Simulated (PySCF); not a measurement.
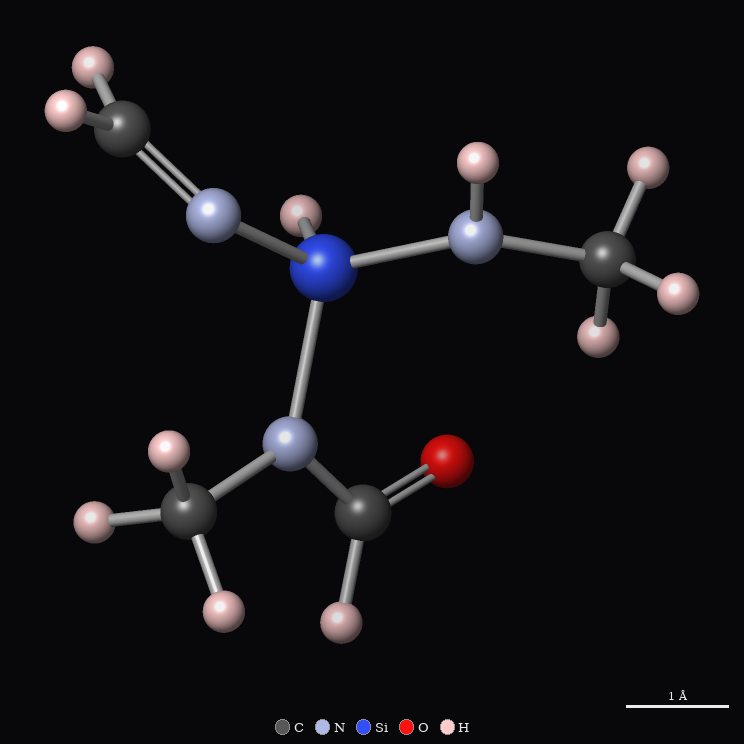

The picture shows a molecular structure as a ball-and-stick model.

Computed geometry: GFN2-xTB optimisation. No frequency run is at hand to confirm it as a minimum.

What is the molecular formula?

Answer. C₄H₁₁N₃OSi, 20 atoms: 4 carbon, 11 hydrogen, 3 nitrogen, 1 oxygen and 1 silicon.

Describe its rings.

Answer. It has no ring.

Give a SMILES string for it.

Answer. C=N[Si@@H](NC)N(C)C=O

Count the bonded pairs by element.

Answer. 9 C–H, 4 C–N, 3 N–Si, 1 C–O, 1 Si–H, 1 N–H.

Name some functional groups or characteristic bonds that it holds.

Answer. Among them: amide, imine, Si–H bond, Si–N bond.

More results for the same structure follow; atom numbers are the same in all pictures, views and colours differ.

Symmetry

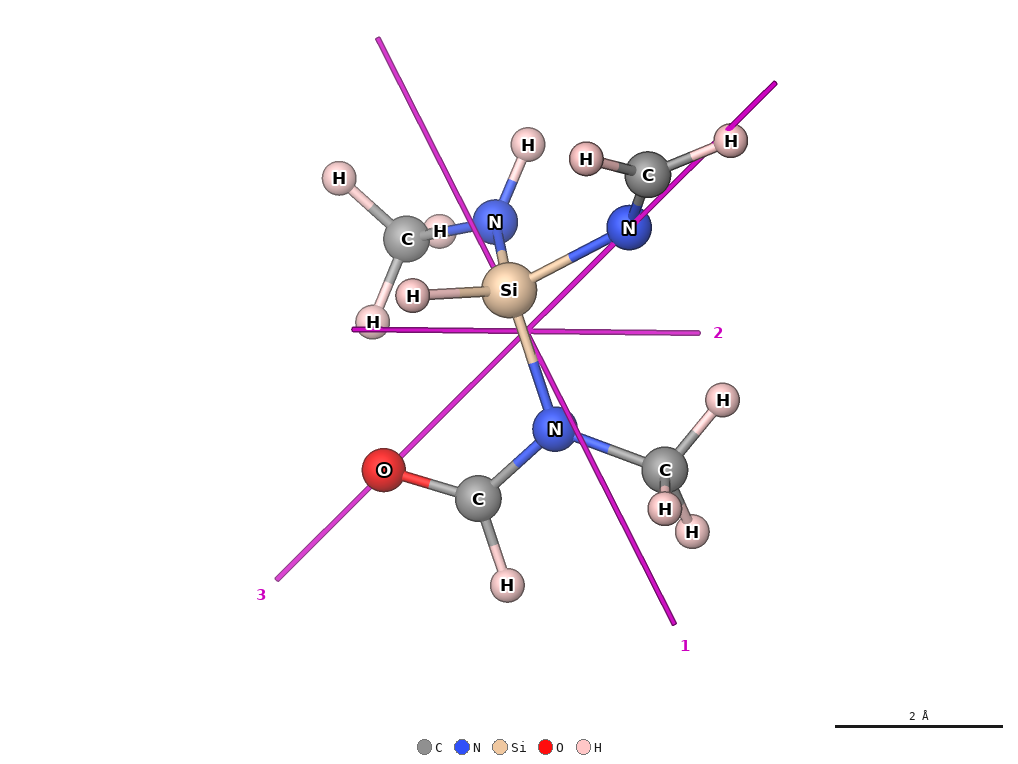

The three principal axes of inertia are drawn and numbered. Depth is shown by fading: the farther an atom, the more it takes the colour of the background. No frequency run is at hand to confirm it as a minimum. Masses are those of the most abundant isotopes; constants are for the rigid equilibrium geometry.

Which line is the a axis (least moment of inertia), which b and which c?

Answer. a is line 3, b is line 1, c is line 2; the moments are 303, 410, 623 u Å².

Classify the rotor and give the rotational constants (GHz).

Answer. An asymmetric top (C1): A = 1.67, B = 1.23, C = 0.812 GHz. Ray's parameter κ is −0.02, midway between the limits.

Charges

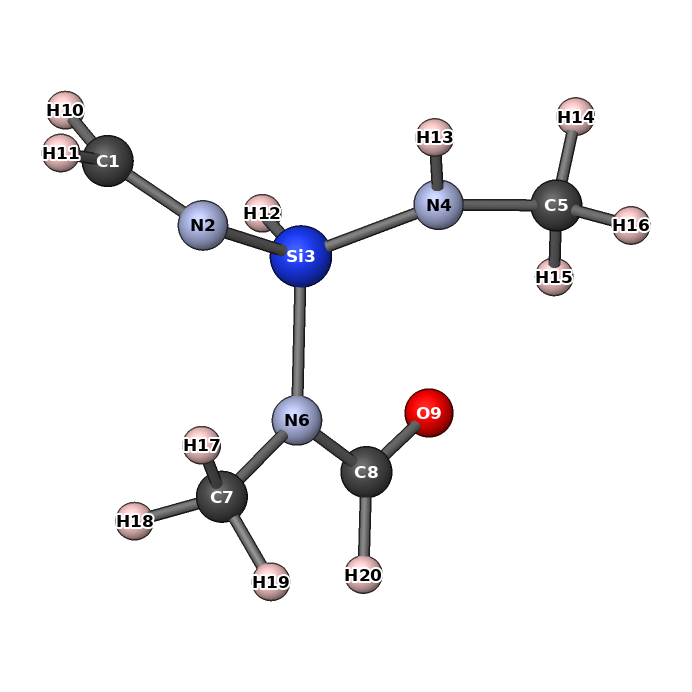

The questions are on Mulliken charges. No frequency run is at hand to confirm it as a minimum. Method: PBE0/pcSseg-1, gas phase (PySCF 2.14.0).

Which atom carries the highest charge (most positive or least negative)?

Answer. Si3 (1.08 e).

And the lowest?

Answer. N6 (−0.75 e).

Give the Mulliken charges atom by atom.

```
atom  value (e)
  C1       0.06
  N2      −0.59
 Si3       1.08
  N4      −0.68
  C5      −0.10
  N6      −0.75
  C7      −0.07
  C8       0.45
  O9      −0.47
 H10       0.10
 H11       0.11
 H12      −0.12
 H13       0.19
 H14       0.10
 H15       0.15
 H16       0.11
 H17       0.14
 H18       0.11
 H19       0.12
 H20       0.07
```

NMR shielding

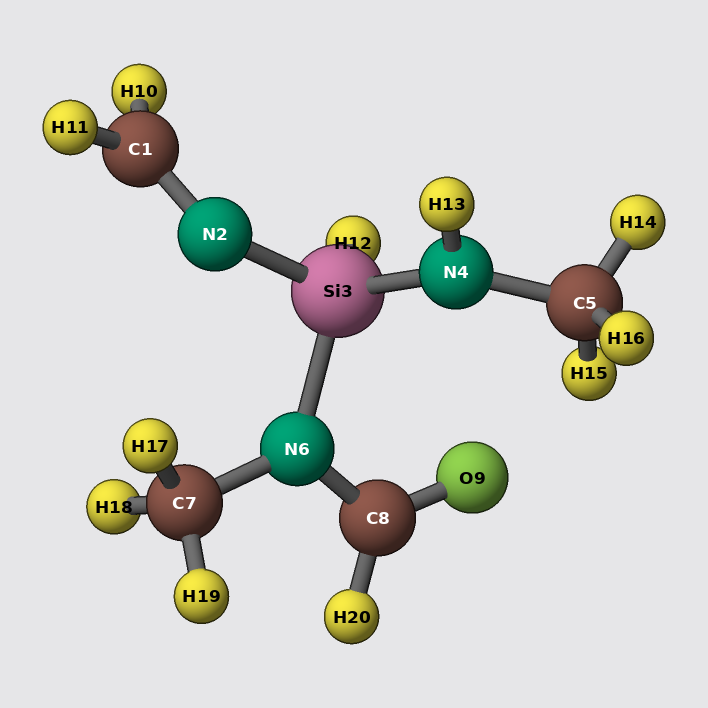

No frequency run is at hand to confirm it as a minimum. Level of theory: GIAO PBE0/pcSseg-1 NMR shielding, non-relativistic, gas phase (PySCF 2.14.0). Principal shieldings σ11 ≤ σ22 ≤ σ33, span Ω = σ33 − σ11, skew κ = 3(σiso − σ22)/Ω.

Which N atom has the most anisotropic shielding?

Answer. N2, with a span of 861 ppm.

Give the shielding tensors of the N atoms.

```
atom     σ11     σ22    σ33    σiso      Ω      κ
  N2  −576.8  −191.7  284.4  −161.4  861.2   0.11
  N4   199.2   236.8  260.0   232.0   60.9  −0.24
  N6    −0.9   172.0  209.4   126.8  210.3  −0.64
```

Shieldings and span in ppm.

Electronic properties

No frequency run is at hand to confirm it as a minimum. Method: PBE0/pcSseg-1, gas phase (PySCF 2.14.0).

What does the calculation give?

- dipole moment: 3.49 D
- HOMO energy (Kohn–Sham orbital): −6.55 eV
- LUMO energy (Kohn–Sham orbital): −0.95 eV
- HOMO–LUMO gap: 5.59 eV

Mulliken values depend strongly on the basis set and can even reverse the polarity of a bond. The geometry is semi-empirical. Around Si such bond lengths and angles can be off by a tenth of an ångström or more and by several degrees, and values that hang on the shape move with them.

The PBE0/pcSseg-1 NMR shielding run behind this (20 atoms in its input) took 80 s on one thread of Arm Neoverse N1, with a peak memory of 1 GiB. The host was shared, so the time is rough.
